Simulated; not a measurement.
Cd$_{5}$Se$_{3}$S$_{2}$ (10 atoms in the cell), run with an electronic-structure code.

```
crystal:
  lattice:
    - [-2.1532234537, 2.1532234537, 15.2012275708]
    - [2.1532234537, -2.1532234537, 15.2012275708]
    - [2.1532234537, 2.1532234537, -15.2012275708]
  atoms:
    - { symbol: Cd, position: [0.6978679996, 0.6978679996, 0.0] }
    - { symbol: Cd, position: [0.3021320004, 0.3021320004, 0.0] }
    - { symbol: Cd, position: [0.906158651, 0.906158651, 0.0] }
    - { symbol: Cd, position: [0.5, 0.5, 0.0] }
    - { symbol: Cd, position: [0.093841349, 0.093841349, 0.0] }
    - { symbol: Se, position: [0.25, 0.75, 0.5] }
    - { symbol: Se, position: [0.8541619917, 0.3541619917, 0.5] }
    - { symbol: Se, position: [0.6458380083, 0.1458380083, 0.5] }
    - { symbol: S, position: [0.4531500607, 0.9531500607, 0.5] }
    - { symbol: S, position: [0.0468499393, 0.5468499393, 0.5] }
basis:
  ecutwfc: 420
kpoints:
  mp_grid: { grid: [10, 10, 10] }
hamiltonian:
  xc: pbe
  hubbard: { sites: [{ species: S, l: p, u_eff: 20.0 }] }
scf:
  occupations: { method: fixed }
  max_iter: 75
output:
  forces: true
  eigenvalues: true
  stress: true
```

Launched with:
```bash
dft run input.yaml --threads 4 --pin off --max-ram 8192MiB --backend cpu --events-out ev --progress --plain --runs-dir out
```

### What does the convergence history look like?

Converged, in 10 iterations. The residual falls at every step. From the first spectrum the program read the system as an insulator and chose the Resta preconditioner. The input holds a fault (an enormous or negative U). The SCF closed all the same, which doesn't make the results meaningful for the real system.

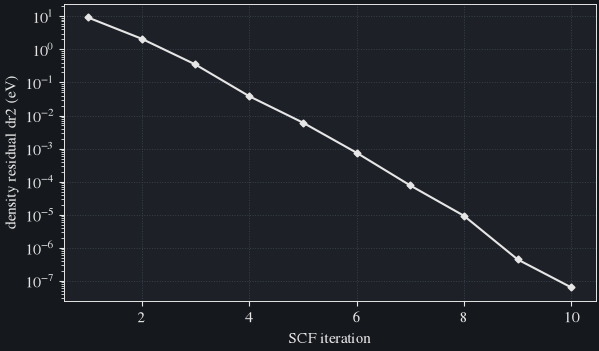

SCF iterations of a calculation: density residual dr2.

Cost: the run behind this (10 atoms in its input) needed 1.7 min of wall time on 4 threads of Intel Xeon at 2.7 GHz, with a peak memory of 3 GiB. The host was shared with other jobs. The program was a development build.
